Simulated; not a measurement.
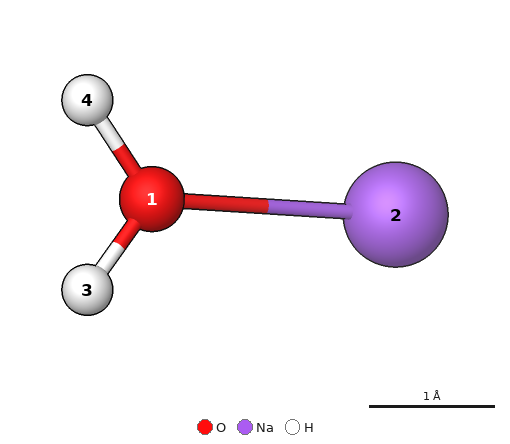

Atoms carry their numbers in the input. Charge +1, singlet. The computed structure is the end point of a PBE0-D4/def2-TZVP optimisation. No frequency run is at hand to confirm it as a minimum.

Q: Describe the coordination of atom 1.

A: O1 has 3 neighbours (Na2 at 2.21, H3 at 0.96, H4 at 0.96 Å); the arrangement is trigonal planar.

The PBE0-D4/def2-TZVP run behind this (4 atoms in its input) needed 4.2 s of wall time on 2 threads of Arm Neoverse V2. The host was shared with other jobs. The program was a development build.
